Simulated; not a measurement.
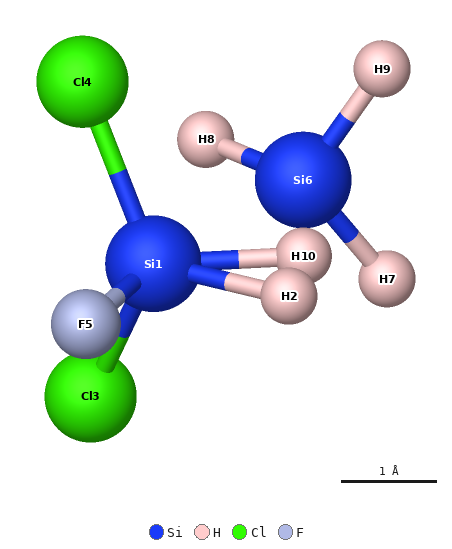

**Figure 1.** The starting structure (ball-and-stick view, seen at a tilt; atoms are numbered from 1 in the order of the input).

# Molecular dynamics, with input and output: Si₂H₅Cl₂F (part 1 of 3)

Si₂H₅Cl₂F, computed with RKS CAM-B3LYP/def2-SVP.

It belongs to a series of runs on one base structure; here: dynamics from the highest image of the converged band. Figures and captions count atoms from 1; the log counts them from 0 in places.

Input file
```yaml
crystal:
  periodic: [false, false, false]
  atoms:
    - { symbol: Si, position_ang: [0.135393, 0.175961, -0.002586] }
    - { symbol: H, position_ang: [-0.167595, -0.279294, 1.619784] }
    - { symbol: Cl, position_ang: [1.915843, -0.409649, -0.870296] }
    - { symbol: Cl, position_ang: [-1.17626, 1.53326, -0.835662] }
    - { symbol: F, position_ang: [-0.709061, -1.176579, -0.313846] }
    - { symbol: Si, position_ang: [1.415761, 2.177636, 0.993836] }
    - { symbol: H, position_ang: [2.627756, 1.802714, 1.778588] }
    - { symbol: H, position_ang: [1.818114, 2.836721, -0.274914] }
    - { symbol: H, position_ang: [0.574247, 3.106325, 1.803388] }
    - { symbol: H, position_ang: [0.397904, 0.590008, 1.499707] }
basis:
  gaussian: { orbitals: def2-SVP }
hamiltonian:
  xc: cam_b3lyp
md:
  timestep: 0.5
  n_steps: 200
  ensemble: nve
  temperature: 100.0
  initial_velocities: maxwell_boltzmann
  seed: 6375
```

Run on 4 threads of Intel Xeon (Granite Rapids), 32 GiB of memory available, shared host.

Launch command:
```bash
dft run input.yaml --threads 4 --pin off --max-ram 5120MiB --backend cpu --events-out ev --progress --plain --runs-dir out
```

What the program printed
```
Engine: dft, x86_64-unknown-linux-gnu
Functional definition: CAM-B3LYP
  parameter alpha = 0.19
  parameter beta = 0.46
  parameter omega = 0.33/bohr
  parameter ac = 0.81
  exchange = (1 - alpha - beta)*b88_x + beta*b88_x_sr(omega) + alpha*exact_x + beta*exact_x_lr(omega)
  correlation = (1 - ac)*vwn5_c + ac*lyp_c
1111 factors; integrals over basis functions are off by at most 3.7e-4 eV
411 factors; integrals over basis functions are off by at most 5.9e-7 eV
mean field evaluation 1: about -43582.2529 eV, gradient 3.4e1 eV
mean field evaluation 2: about -43581.1344 eV, gradient 4.6e1 eV
mean field evaluation 4: about -43584.5176 eV, gradient 1.4e0 eV
mean field evaluation 8: about -43584.5246 eV, gradient 1.3e-2 eV
mean field -43584.52458728 eV, -1601.7017359305 hartree, gradient 5.8e-5 eV, S^2 0.000000; 0 other end points of the search recorded, 0 dependent functions left out
the calculation of the forces begins
reference -43584.52472157 eV, -1601.7017408658 hartree; 38, 38 occupied and 73, 73 virtual orbitals, 1111 factors
md step     0: t =     0.00 fs  T =   100.0 K  F+E_penalty+E_count = -43584.52458728 eV  E_kin = 0.103408 eV  conserved = -43584.42117928 eV  (25 SCF iters)
these checks for a lower state are left out or cut short: starts, cluster_reference, orbital_swaps, neighbouring_geometries, increment
1111 factors; integrals over basis functions are off by at most 3.7e-4 eV
411 factors; integrals over basis functions are off by at most 5.9e-7 eV
mean field evaluation 16: about -43584.5229 eV, gradient 4.8e-1 eV
mean field -43584.52362313 eV, -1601.7017004990 hartree, gradient 2.3e-5 eV, S^2 0.000000; 0 other end points of the search recorded, 0 dependent functions left out
the calculation of the forces begins
reference -43584.52375746 eV, -1601.7017054355 hartree; 38, 38 occupied and 73, 73 virtual orbitals, 1111 factors
md step     1: t =     0.50 fs  T =    99.1 K  F+E_penalty+E_count = -43584.52362313 eV  E_kin = 0.102457 eV  conserved = -43584.42116568 eV  (25 SCF iters)
[... from here on the SCF iterations and repeated set-up lines of each step are left out, up to the last step ...]
md step     2: t =     1.00 fs  T =    96.4 K  F+E_penalty+E_count = -43584.52085545 eV  E_kin = 0.099726 eV  conserved = -43584.42112959 eV  (25 SCF iters)
md step     3: t =     1.50 fs  T =    92.6 K  F+E_penalty+E_count = -43584.51685488 eV  E_kin = 0.095778 eV  conserved = -43584.42107664 eV  (25 SCF iters)
md step     4: t =     2.00 fs  T =    88.4 K  F+E_penalty+E_count = -43584.51246857 eV  E_kin = 0.091456 eV  conserved = -43584.42101238 eV  (25 SCF iters)
md step     5: t =     2.50 fs  T =    84.9 K  F+E_penalty+E_count = -43584.50872030 eV  E_kin = 0.087776 eV  conserved = -43584.42094462 eV  (25 SCF iters)
md step     6: t =     3.00 fs  T =    83.0 K  F+E_penalty+E_count = -43584.50669942 eV  E_kin = 0.085821 eV  conserved = -43584.42087816 eV  (25 SCF iters)
md step     7: t =     3.50 fs  T =    83.8 K  F+E_penalty+E_count = -43584.50747134 eV  E_kin = 0.086654 eV  conserved = -43584.42081748 eV  (25 SCF iters)
md step     8: t =     4.00 fs  T =    88.2 K  F+E_penalty+E_count = -43584.51201068 eV  E_kin = 0.091246 eV  conserved = -43584.42076434 eV  (26 SCF iters)
md step     9: t =     4.50 fs  T =    97.1 K  F+E_penalty+E_count = -43584.52117498 eV  E_kin = 0.100457 eV  conserved = -43584.42071786 eV  (26 SCF iters)
md step    10: t =     5.00 fs  T =   111.3 K  F+E_penalty+E_count = -43584.53572088 eV  E_kin = 0.115046 eV  conserved = -43584.42067473 eV  (26 SCF iters)
md step    11: t =     5.50 fs  T =   131.3 K  F+E_penalty+E_count = -43584.55635939 eV  E_kin = 0.135729 eV  conserved = -43584.42063003 eV  (26 SCF iters)
md step    12: t =     6.00 fs  T =   157.9 K  F+E_penalty+E_count = -43584.58383826 eV  E_kin = 0.163258 eV  conserved = -43584.42058038 eV  (25 SCF iters)
md step    13: t =     6.50 fs  T =   192.0 K  F+E_penalty+E_count = -43584.61901955 eV  E_kin = 0.198495 eV  conserved = -43584.42052455 eV  (25 SCF iters)
md step    14: t =     7.00 fs  T =   234.5 K  F+E_penalty+E_count = -43584.66291638 eV  E_kin = 0.242448 eV  conserved = -43584.42046863 eV  (25 SCF iters)
md step    15: t =     7.50 fs  T =   286.4 K  F+E_penalty+E_count = -43584.71662439 eV  E_kin = 0.296191 eV  conserved = -43584.42043337 eV  (25 SCF iters)
md step    16: t =     8.00 fs  T =   348.7 K  F+E_penalty+E_count = -43584.78106091 eV  E_kin = 0.360603 eV  conserved = -43584.42045802 eV  (26 SCF iters)
md step    17: t =     8.50 fs  T =   421.5 K  F+E_penalty+E_count = -43584.85642609 eV  E_kin = 0.435819 eV  conserved = -43584.42060705 eV  (26 SCF iters)
md step    18: t =     9.00 fs  T =   503.2 K  F+E_penalty+E_count = -43584.94130879 eV  E_kin = 0.520339 eV  conserved = -43584.42096989 eV  (26 SCF iters)
md step    19: t =     9.50 fs  T =   589.7 K  F+E_penalty+E_count = -43585.03146092 eV  E_kin = 0.609816 eV  conserved = -43584.42164517 eV  (25 SCF iters)
md step    20: t =    10.00 fs  T =   672.9 K  F+E_penalty+E_count = -43585.11850676 eV  E_kin = 0.695815 eV  conserved = -43584.42269191 eV  (26 SCF iters)
md step    21: t =    10.50 fs  T =   740.1 K  F+E_penalty+E_count = -43585.18933465 eV  E_kin = 0.765300 eV  conserved = -43584.42403489 eV  (26 SCF iters)
md step    22: t =    11.00 fs  T =   775.8 K  F+E_penalty+E_count = -43585.22755626 eV  E_kin = 0.802215 eV  conserved = -43584.42534109 eV  (25 SCF iters)
md step    23: t =    11.50 fs  T =   766.7 K  F+E_penalty+E_count = -43585.21874031 eV  E_kin = 0.792783 eV  conserved = -43584.42595740 eV  (25 SCF iters)
md step    24: t =    12.00 fs  T =   710.7 K  F+E_penalty+E_count = -43585.15998392 eV  E_kin = 0.734871 eV  conserved = -43584.42511259 eV  (25 SCF iters)
md step    25: t =    12.50 fs  T =   626.5 K  F+E_penalty+E_count = -43585.07041578 eV  E_kin = 0.647880 eV  conserved = -43584.42253603 eV  (26 SCF iters)
md step    26: t =    13.00 fs  T =   555.4 K  F+E_penalty+E_count = -43584.99351379 eV  E_kin = 0.574313 eV  conserved = -43584.41920067 eV  (26 SCF iters)
md step    27: t =    13.50 fs  T =   545.6 K  F+E_penalty+E_count = -43584.98139686 eV  E_kin = 0.564195 eV  conserved = -43584.41720212 eV  (26 SCF iters)
md step    28: t =    14.00 fs  T =   624.7 K  F+E_penalty+E_count = -43585.06416264 eV  E_kin = 0.645989 eV  conserved = -43584.41817334 eV  (26 SCF iters)
md step    29: t =    14.50 fs  T =   778.8 K  F+E_penalty+E_count = -43585.22698524 eV  E_kin = 0.805344 eV  conserved = -43584.42164095 eV  (26 SCF iters)
md step    30: t =    15.00 fs  T =   959.0 K  F+E_penalty+E_count = -43585.41713939 eV  E_kin = 0.991669 eV  conserved = -43584.42547059 eV  (25 SCF iters)
md step    31: t =    15.50 fs  T =  1109.3 K  F+E_penalty+E_count = -43585.57493556 eV  E_kin = 1.147152 eV  conserved = -43584.42778329 eV  (25 SCF iters)
md step    32: t =    16.00 fs  T =  1193.5 K  F+E_penalty+E_count = -43585.66224955 eV  E_kin = 1.234225 eV  conserved = -43584.42802441 eV  (24 SCF iters)
md step    33: t =    16.50 fs  T =  1204.8 K  F+E_penalty+E_count = -43585.67252269 eV  E_kin = 1.245891 eV  conserved = -43584.42663203 eV  (24 SCF iters)
md step    34: t =    17.00 fs  T =  1161.5 K  F+E_penalty+E_count = -43585.62545181 eV  E_kin = 1.201118 eV  conserved = -43584.42433400 eV  (25 SCF iters)
md step    35: t =    17.50 fs  T =  1096.8 K  F+E_penalty+E_count = -43585.55597323 eV  E_kin = 1.134136 eV  conserved = -43584.42183765 eV  (25 SCF iters)
md step    36: t =    18.00 fs  T =  1047.2 K  F+E_penalty+E_count = -43585.50274590 eV  E_kin = 1.082936 eV  conserved = -43584.41980982 eV  (26 SCF iters)
md step    37: t =    18.50 fs  T =  1042.9 K  F+E_penalty+E_count = -43585.49725767 eV  E_kin = 1.078445 eV  conserved = -43584.41881299 eV  (26 SCF iters)
md step    38: t =    19.00 fs  T =  1098.4 K  F+E_penalty+E_count = -43585.55497063 eV  E_kin = 1.135884 eV  conserved = -43584.41908682 eV  (26 SCF iters)
md step    39: t =    19.50 fs  T =  1209.9 K  F+E_penalty+E_count = -43585.67158279 eV  E_kin = 1.251176 eV  conserved = -43584.42040718 eV  (25 SCF iters)
md step    40: t =    20.00 fs  T =  1357.7 K  F+E_penalty+E_count = -43585.82624063 eV  E_kin = 1.404010 eV  conserved = -43584.42223062 eV  (26 SCF iters)
md step    41: t =    20.50 fs  T =  1514.0 K  F+E_penalty+E_count = -43585.98963436 eV  E_kin = 1.565622 eV  conserved = -43584.42401208 eV  (26 SCF iters)
md step    42: t =    21.00 fs  T =  1650.8 K  F+E_penalty+E_count = -43586.13249486 eV  E_kin = 1.707082 eV  conserved = -43584.42541326 eV  (26 SCF iters)
md step    43: t =    21.50 fs  T =  1745.7 K  F+E_penalty+E_count = -43586.23148267 eV  E_kin = 1.805231 eV  conserved = -43584.42625183 eV  (25 SCF iters)
md step    44: t =    22.00 fs  T =  1785.7 K  F+E_penalty+E_count = -43586.27284957 eV  E_kin = 1.846517 eV  conserved = -43584.42633254 eV  (25 SCF iters)
md step    45: t =    22.50 fs  T =  1770.1 K  F+E_penalty+E_count = -43586.25587541 eV  E_kin = 1.830474 eV  conserved = -43584.42540102 eV  (25 SCF iters)
md step    46: t =    23.00 fs  T =  1714.6 K  F+E_penalty+E_count = -43586.19641651 eV  E_kin = 1.773048 eV  conserved = -43584.42336860 eV  (25 SCF iters)
md step    47: t =    23.50 fs  T =  1650.3 K  F+E_penalty+E_count = -43586.12725589 eV  E_kin = 1.706560 eV  conserved = -43584.42069600 eV  (25 SCF iters)
md step    48: t =    24.00 fs  T =  1616.6 K  F+E_penalty+E_count = -43586.09015798 eV  E_kin = 1.671671 eV  conserved = -43584.41848714 eV  (26 SCF iters)
md step    49: t =    24.50 fs  T =  1645.0 K  F+E_penalty+E_count = -43586.11898973 eV  E_kin = 1.701084 eV  conserved = -43584.41790593 eV  (26 SCF iters)
md step    50: t =    25.00 fs  T =  1743.9 K  F+E_penalty+E_count = -43586.22262064 eV  E_kin = 1.803357 eV  conserved = -43584.41926324 eV  (26 SCF iters)
md step    51: t =    25.50 fs  T =  1894.0 K  F+E_penalty+E_count = -43586.38034691 eV  E_kin = 1.958597 eV  conserved = -43584.42174998 eV  (26 SCF iters)
md step    52: t =    26.00 fs  T =  2059.2 K  F+E_penalty+E_count = -43586.55350619 eV  E_kin = 2.129372 eV  conserved = -43584.42413418 eV  (26 SCF iters)
md step    53: t =    26.50 fs  T =  2203.0 K  F+E_penalty+E_count = -43586.70371321 eV  E_kin = 2.278110 eV  conserved = -43584.42560321 eV  (25 SCF iters)
md step    54: t =    27.00 fs  T =  2301.2 K  F+E_penalty+E_count = -43586.80564770 eV  E_kin = 2.379639 eV  conserved = -43584.42600915 eV  (25 SCF iters)
md step    55: t =    27.50 fs  T =  2344.8 K  F+E_penalty+E_count = -43586.85028220 eV  E_kin = 2.424684 eV  conserved = -43584.42559806 eV  (24 SCF iters)
md step    56: t =    28.00 fs  T =  2337.6 K  F+E_penalty+E_count = -43586.84190675 eV  E_kin = 2.417229 eV  conserved = -43584.42467739 eV  (24 SCF iters)
md step    57: t =    28.50 fs  T =  2292.1 K  F+E_penalty+E_count = -43586.79366248 eV  E_kin = 2.370191 eV  conserved = -43584.42347194 eV  (25 SCF iters)
md step    58: t =    29.00 fs  T =  2225.9 K  F+E_penalty+E_count = -43586.72389044 eV  E_kin = 2.301742 eV  conserved = -43584.42214855 eV  (25 SCF iters)
md step    59: t =    29.50 fs  T =  2158.7 K  F+E_penalty+E_count = -43586.65318597 eV  E_kin = 2.232293 eV  conserved = -43584.42089247 eV  (24 SCF iters)
md step    60: t =    30.00 fs  T =  2109.4 K  F+E_penalty+E_count = -43586.60121873 eV  E_kin = 2.181288 eV  conserved = -43584.41993114 eV  (25 SCF iters)
md step    61: t =    30.50 fs  T =  2092.3 K  F+E_penalty+E_count = -43586.58306245 eV  E_kin = 2.163593 eV  conserved = -43584.41946897 eV  (25 SCF iters)
md step    62: t =    31.00 fs  T =  2114.4 K  F+E_penalty+E_count = -43586.60600692 eV  E_kin = 2.186424 eV  conserved = -43584.41958253 eV  (25 SCF iters)
md step    63: t =    31.50 fs  T =  2174.1 K  F+E_penalty+E_count = -43586.66836936 eV  E_kin = 2.248207 eV  conserved = -43584.42016231 eV  (26 SCF iters)
md step    64: t =    32.00 fs  T =  2263.0 K  F+E_penalty+E_count = -43586.76106399 eV  E_kin = 2.340089 eV  conserved = -43584.42097455 eV  (26 SCF iters)
md step    65: t =    32.50 fs  T =  2368.6 K  F+E_penalty+E_count = -43586.87109965 eV  E_kin = 2.449318 eV  conserved = -43584.42178184 eV  (26 SCF iters)
md step    66: t =    33.00 fs  T =  2478.3 K  F+E_penalty+E_count = -43586.98522578 eV  E_kin = 2.562783 eV  conserved = -43584.42244294 eV  (25 SCF iters)
md step    67: t =    33.50 fs  T =  2581.3 K  F+E_penalty+E_count = -43587.09223290 eV  E_kin = 2.669296 eV  conserved = -43584.42293718 eV  (25 SCF iters)
md step    68: t =    34.00 fs  T =  2669.2 K  F+E_penalty+E_count = -43587.18350305 eV  E_kin = 2.760181 eV  conserved = -43584.42332186 eV  (25 SCF iters)
md step    69: t =    34.50 fs  T =  2735.5 K  F+E_penalty+E_count = -43587.25238797 eV  E_kin = 2.828724 eV  conserved = -43584.42366384 eV  (25 SCF iters)
md step    70: t =    35.00 fs  T =  2774.9 K  F+E_penalty+E_count = -43587.29341262 eV  E_kin = 2.869439 eV  conserved = -43584.42397411 eV  (25 SCF iters)
md step    71: t =    35.50 fs  T =  2783.2 K  F+E_penalty+E_count = -43587.30224705 eV  E_kin = 2.878079 eV  conserved = -43584.42416828 eV  (25 SCF iters)
md step    72: t =    36.00 fs  T =  2758.9 K  F+E_penalty+E_count = -43587.27703232 eV  E_kin = 2.852964 eV  conserved = -43584.42406812 eV  (25 SCF iters)
md step    73: t =    36.50 fs  T =  2705.3 K  F+E_penalty+E_count = -43587.22100474 eV  E_kin = 2.797540 eV  conserved = -43584.42346475 eV  (25 SCF iters)
md step    74: t =    37.00 fs  T =  2633.3 K  F+E_penalty+E_count = -43587.14533322 eV  E_kin = 2.723060 eV  conserved = -43584.42227360 eV  (24 SCF iters)
md step    75: t =    37.50 fs  T =  2561.9 K  F+E_penalty+E_count = -43587.06989365 eV  E_kin = 2.649180 eV  conserved = -43584.42071328 eV  (24 SCF iters)
md step    76: t =    38.00 fs  T =  2514.5 K  F+E_penalty+E_count = -43587.01952293 eV  E_kin = 2.600179 eV  conserved = -43584.41934421 eV  (24 SCF iters)
md step    77: t =    38.50 fs  T =  2511.1 K  F+E_penalty+E_count = -43587.01545359 eV  E_kin = 2.596638 eV  conserved = -43584.41881530 eV  (24 SCF iters)
md step    78: t =    39.00 fs  T =  2559.1 K  F+E_penalty+E_count = -43587.06574052 eV  E_kin = 2.646308 eV  conserved = -43584.41943253 eV  (25 SCF iters)
md step    79: t =    39.50 fs  T =  2649.6 K  F+E_penalty+E_count = -43587.16084086 eV  E_kin = 2.739918 eV  conserved = -43584.42092240 eV  (25 SCF iters)
md step    80: t =    40.00 fs  T =  2760.9 K  F+E_penalty+E_count = -43587.27759655 eV  E_kin = 2.854955 eV  conserved = -43584.42264185 eV  (24 SCF iters)
md step    81: t =    40.50 fs  T =  2867.0 K  F+E_penalty+E_count = -43587.38872678 eV  E_kin = 2.964720 eV  conserved = -43584.42400634 eV  (24 SCF iters)
md step    82: t =    41.00 fs  T =  2946.6 K  F+E_penalty+E_count = -43587.47178410 eV  E_kin = 3.047041 eV  conserved = -43584.42474346 eV  (24 SCF iters)
md step    83: t =    41.50 fs  T =  2987.0 K  F+E_penalty+E_count = -43587.51371020 eV  E_kin = 3.088841 eV  conserved = -43584.42486878 eV  (24 SCF iters)
md step    84: t =    42.00 fs  T =  2984.9 K  F+E_penalty+E_count = -43587.51111430 eV  E_kin = 3.086597 eV  conserved = -43584.42451721 eV  (23 SCF iters)
md step    85: t =    42.50 fs  T =  2944.3 K  F+E_penalty+E_count = -43587.46851111 eV  E_kin = 3.044693 eV  conserved = -43584.42381772 eV  (23 SCF iters)
md step    86: t =    43.00 fs  T =  2875.5 K  F+E_penalty+E_count = -43587.39634802 eV  E_kin = 2.973476 eV  conserved = -43584.42287180 eV  (24 SCF iters)
md step    87: t =    43.50 fs  T =  2792.3 K  F+E_penalty+E_count = -43587.30926154 eV  E_kin = 2.887464 eV  conserved = -43584.42179773 eV  (24 SCF iters)
md step    88: t =    44.00 fs  T =  2710.9 K  F+E_penalty+E_count = -43587.22402140 eV  E_kin = 2.803249 eV  conserved = -43584.42077241 eV  (25 SCF iters)
```

The CAM-B3LYP/def2-SVP dynamics run behind this (10 atoms in its input) took 3.7 min of wall time on 4 threads of Intel Xeon 6975P-C (Granite Rapids). The machine was shared, so the time is rough. The program was a development build.
